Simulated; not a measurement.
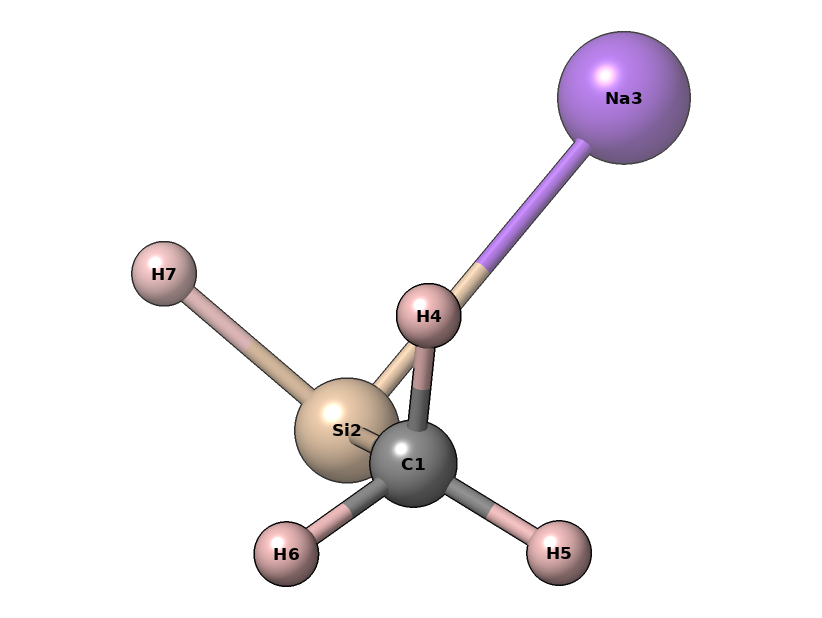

Si2 lies behind C1. The molecule seen a little off the C1–Si2 bond, C1 in front. Distant atoms are faded towards the background colour. The species has charge −1 and is a spin singlet. The computed structure is the end point of a PBE0-D4/def2-TZVPD optimisation. No frequency run is at hand to confirm it as a minimum.

Question: What is the torsion angle H4–C1–Si2–Na3? The sign is positive where the front bond must turn clockwise to cover the back bond.

Answer: 45°, synclinal (gauche).

Time and hardware: the PBE0-D4/def2-TZVPD relaxation behind this (7 atoms in its input) took 43 s on 2 threads of Intel Xeon Platinum 8488C. The host was shared with other jobs. The program was a development build.
